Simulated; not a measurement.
# MgB₂/Be₂C/MgB₂, plane by plane

A film of Be₂C between MgB₂ on both sides, with empty space beyond the electrodes. The picture shows the structure after relaxing the atoms with PBE.

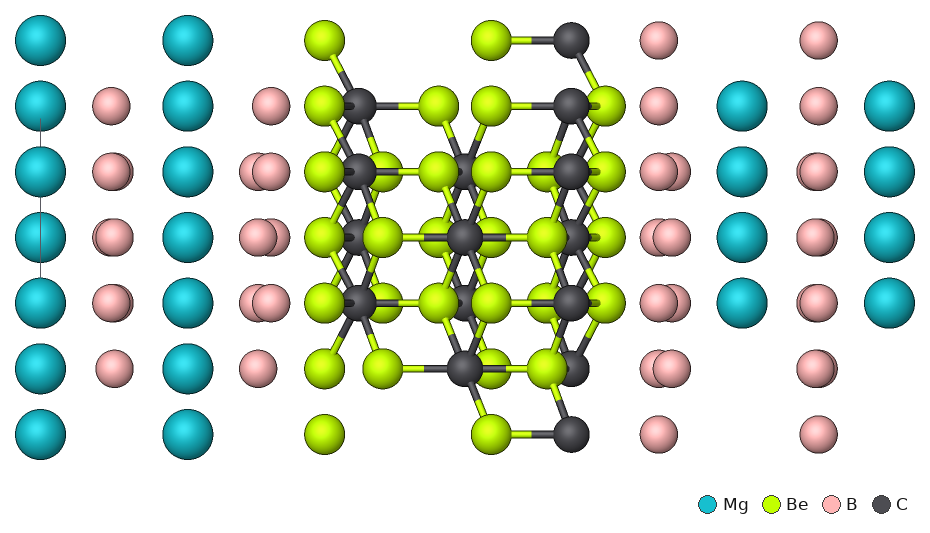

Be₂C has the fluorite structure here. Left to right the picture shows four planes of MgB₂, nine planes that each hold Be or C, and four planes of MgB₂. From its first to its last plane the Be₂C film measures 6.56 Å. On both sides the electrode's nearest plane stands 1.40 Å away. To share one net in the plane, the materials are stretched (+) or compressed (−) along the interface: Be₂C by +0.3 %.

| plane | atoms | distance to the next (Å) |
| --- | --- | --- |
| 1 | 1 Mg | 1.69 |
| 2 | 2 B | 1.75 |
| 3 | 1 Mg | 1.79 |
| 4 | 2 B | 1.40 |
| 5 | 1 Be | 0.79 |
| 6 | 1 C | 0.57 |
| 7 | 1 Be | 1.31 |
| 8 | 1 Be | 0.61 |
| 9 | 1 C | 0.61 |
| 10 | 1 Be | 1.31 |
| 11 | 1 Be | 0.57 |
| 12 | 1 C | 0.79 |
| 13 | 1 Be | 1.40 |
| 14 | 2 B | 1.79 |
| 15 | 1 Mg | 1.75 |
| 16 | 2 B | 1.69 |
| 17 | 1 Mg |  |

The run (relaxation of atoms, PBE, Mg4Be6B8C3, 21 atoms, k-mesh 8×8×1, cutoff 420 eV) took 24 s on 4 threads of Arm Neoverse V2, shared host.
